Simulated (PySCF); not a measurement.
**One shape, several levels: C5H6N2 (dimethylmalononitrile)**

We compute a comparison of 6 runs (B2PLYP/6-31G*, B3LYP/6-31G*, CAM-B3LYP/6-31G*, M06-2X/6-31G*, PBE0/6-31G*, wB97X/6-31G*) of C5H6N2 (dimethylmalononitrile). 

The results are computed with PySCF 2.14.0.

2 further runs of the same task are left out: 2 set aside as unsound or not needed.

## Step 1: Starting point

The species is C5H6N2 (13 atoms), meant as a singlet with charge 0. As SMILES, `CC(C)(C#N)C#N`. The coordinates come from a GFN2-xTB relaxation.

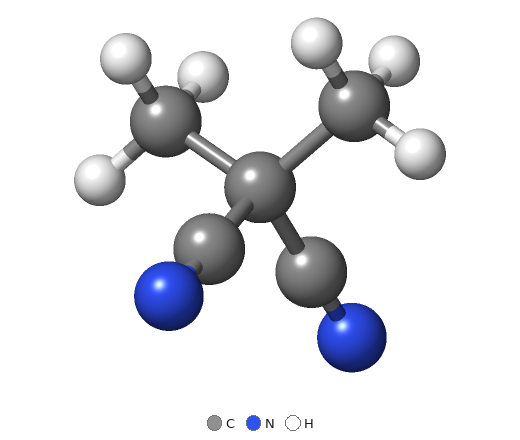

The structure, seen from a chosen angle (carbon grey, nitrogen blue, hydrogen white).

## Step 2: The energy at B2PLYP/6-31G(d) (spherical functions) (run 1)

job.py reads:

```python
# CC(C)(C#N)C#N
from pyscf import gto, dft, mp

mol = gto.M(
    atom='''
C       -0.887080       0.040720       1.091850
C        0.010640       0.219260      -0.143650
C        0.842310      -1.041980      -0.430800
C       -0.815580       0.523110      -1.301740
N       -1.471360       0.746170      -2.209210
C        0.900400       1.349730       0.065570
N        1.605700       2.229090       0.246740
H       -1.573800      -0.788180       0.931770
H       -0.273740      -0.170400       1.965480
H       -1.466300       0.942930       1.280300
H        0.179670      -1.885460      -0.613700
H        1.476700      -1.268640       0.423690
H        1.472430      -0.896350      -1.306280
''',
    verbose=4,
    charge=0,
    max_memory=1860,
    basis='6-31g*',
)

myscf = dft.RKS(mol)
myscf.xc = '0.53*HF + 0.47*B88, 0.73*LYP'
myscf.grids.level = 5
myscf.conv_tol = 1e-10
myscf.kernel()
if not myscf.converged:
    myscf = myscf.newton().run(myscf.mo_coeff, myscf.mo_occ)

pt = mp.MP2(myscf, frozen=7).run()
energy = myscf.e_tot + 0.27 * pt.e_corr
print('PT2 part  %.8f' % (0.27 * pt.e_corr))
print('Final energy', energy)
```

Launch:

```bash
$ OMP_NUM_THREADS=1 python job.py
```

Output:

```text
PySCF version 2.14.0

[... 85 lines left out ...]
converged SCF energy = -302.963935021975
[... 1 line left out ...]
******** <class 'pyscf.mp.mp2.RMP2'> ********
nocc = 18, nmo = 103
frozen orbitals 7
E(RMP2) = -304.130843650829  E_corr = -1.1669086288536
E(SCS-RMP2) = -304.101396842874  E_corr = -1.1374618208989
E_corr(same-spin) = -0.30326369276009
E_corr(oppo-spin) = -0.863644936093507
PT2 part  -0.31506533
Final energy -303.27900035176566
```

It took 79 s on 1 thread of Intel Xeon at 2.50GHz (Skylake/Cascade Lake), shared host; peak memory 0.6 GiB.

## Step 3: The energy at B3LYP/6-31G(d) (spherical functions) (run 2)

run.py reads:

```python
from pyscf import gto, dft

mol = gto.M(
    atom=[
    ('C', (-0.887080, 0.040720, 1.091850)),
    ('C', (0.010640, 0.219260, -0.143650)),
    ('C', (0.842310, -1.041980, -0.430800)),
    ('C', (-0.815580, 0.523110, -1.301740)),
    ('N', (-1.471360, 0.746170, -2.209210)),
    ('C', (0.900400, 1.349730, 0.065570)),
    ('N', (1.605700, 2.229090, 0.246740)),
    ('H', (-1.573800, -0.788180, 0.931770)),
    ('H', (-0.273740, -0.170400, 1.965480)),
    ('H', (-1.466300, 0.942930, 1.280300)),
    ('H', (0.179670, -1.885460, -0.613700)),
    ('H', (1.476700, -1.268640, 0.423690)),
    ('H', (1.472430, -0.896350, -1.306280)),
],
    basis='6-31g*',
    charge=0,
    verbose=3,
    max_memory=1860,
)

mf = dft.RKS(mol, xc='b3lyp')
mf.grids.level = 5
mf.conv_tol = 1e-10
mf.kernel()
if not mf.converged:
    mf = mf.newton().run(mf.mo_coeff, mf.mo_occ)

e_tot = mf.e_tot
print('E = %.10f Eh' % e_tot)
```

Launch:

```bash
$ OMP_NUM_THREADS=1 python run.py
```

Output:

```text
converged SCF energy = -303.598392573083
E = -303.5983925731 Eh
```

It took 67 s on 1 thread of Intel Xeon at 2.50GHz (Skylake/Cascade Lake), shared host; peak memory 0.6 GiB.

Run 3 isn't shown in full; the table further down has it.

## Step 4: The energy at M06-2X/6-31G(d) (spherical functions) (run 4)

job.py reads:

```python
from pyscf import gto, dft

mol = gto.M(
    atom=[
    ('C', (-0.887080, 0.040720, 1.091850)),
    ('C', (0.010640, 0.219260, -0.143650)),
    ('C', (0.842310, -1.041980, -0.430800)),
    ('C', (-0.815580, 0.523110, -1.301740)),
    ('N', (-1.471360, 0.746170, -2.209210)),
    ('C', (0.900400, 1.349730, 0.065570)),
    ('N', (1.605700, 2.229090, 0.246740)),
    ('H', (-1.573800, -0.788180, 0.931770)),
    ('H', (-0.273740, -0.170400, 1.965480)),
    ('H', (-1.466300, 0.942930, 1.280300)),
    ('H', (0.179670, -1.885460, -0.613700)),
    ('H', (1.476700, -1.268640, 0.423690)),
    ('H', (1.472430, -0.896350, -1.306280)),
],
    basis='6-31g*',
    charge=0,
    max_memory=1860,
    verbose=3,
)

ks = dft.RKS(mol, xc='m06-2x')
ks.grids.level = 5
ks.conv_tol = 1e-10
ks.kernel()
if not ks.converged:
    ks = ks.newton().run(ks.mo_coeff, ks.mo_occ)

etot = ks.e_tot
print(f'total energy: {etot:.8f} hartree')
```

Launch:

```bash
$ OMP_NUM_THREADS=1 python job.py
```

Output:

```text
converged SCF energy = -303.47336373504
total energy: -303.47336374 hartree
```

Run time: 1.9 min. Hardware: 1 thread of Intel Xeon at 2.50GHz (Skylake/Cascade Lake), shared host; peak memory 0.65 GiB.

Run 5 isn't shown in full; the table further down has it.

## Step 5: The energy at wB97X/6-31G(d) (spherical functions) (run 6)

run.py reads:

```python
from pyscf import gto, dft

system = gto.M(
    atom='''
C     -1.676338     0.076950     2.063297
C      0.020107     0.414341    -0.271459
C      1.591735    -1.969057    -0.814094
C     -1.541223     0.988535    -2.459932
N     -2.780467     1.410057    -4.174802
C      1.701509     2.550620     0.123909
N      3.034333     4.212370     0.466271
H     -2.974051    -1.489444     1.760790
H     -0.517294    -0.322009     3.714219
H     -2.770905     1.781879     2.419416
H      0.339527    -3.563003    -1.159725
H      2.790559    -2.397382     0.800658
H      2.782489    -1.693856    -2.468511
''',
    max_memory=1860,
    unit='bohr',
    verbose=3,
    charge=0,
    basis='6-31g*',
)

myscf = dft.RKS(system, xc='wb97x')
myscf.grids.level = 5
myscf.conv_tol = 1e-10
myscf.kernel()
if not myscf.converged:
    myscf = myscf.newton().run(myscf.mo_coeff, myscf.mo_occ)

etot = myscf.e_tot
print('Final energy', etot)
```

Launch:

```bash
$ OMP_NUM_THREADS=1 python run.py
```

Output:

```text
converged SCF energy = -303.52176145332
Final energy -303.52176145332027
```

It took 2.2 min on 1 thread of Intel Xeon at 2.50GHz (Skylake/Cascade Lake), shared host; peak memory 0.6 GiB.

## Step 6: The series

```csv
run,level,frozen core orbitals,energy (Eh),dipole moment (D),HOMO energy (eV),LUMO energy (eV),wall time
1,B2PLYP/6-31G* (spherical functions),7,-303.279000,4.57,-10.74,1.57,79 s
2,B3LYP/6-31G* (spherical functions),–,-303.598393,4.43,-9.28,-0.21,67 s
3,CAM-B3LYP/6-31G* (spherical functions),–,-303.434750,4.46,-10.95,1.26,2.1 min
4,M06-2X/6-31G* (spherical functions),–,-303.473364,4.42,-10.92,1.05,1.9 min
5,PBE0/6-31G* (spherical functions),–,-303.237013,4.48,-9.59,-0.02,67 s
6,wB97X/6-31G* (spherical functions),–,-303.521761,4.48,-12.05,2.28,2.2 min
```

## Step 7: Outcome

| quantity | value |
| --- | --- |
| run 6: total energy | -303.52176 Eh |
| run 6: dipole moment | 4.48 D |
| run 6: HOMO energy | -12.05 eV |
| run 6: LUMO energy | 2.28 eV |
| run 6: HOMO–LUMO gap | 14.33 eV |

In words: The dipole moment (its size) runs from 4.42 D (M06-2X/6-31G*) to 4.57 D (B2PLYP/6-31G*). A double hybrid's value is that of its SCF part. The HOMO–LUMO gap runs from 9.07 eV (B3LYP/6-31G*) to 14.33 eV (wB97X/6-31G*). Totals of different functionals can't be ranked against each other. All runs together took 9.8 min, the longest 2.2 min.
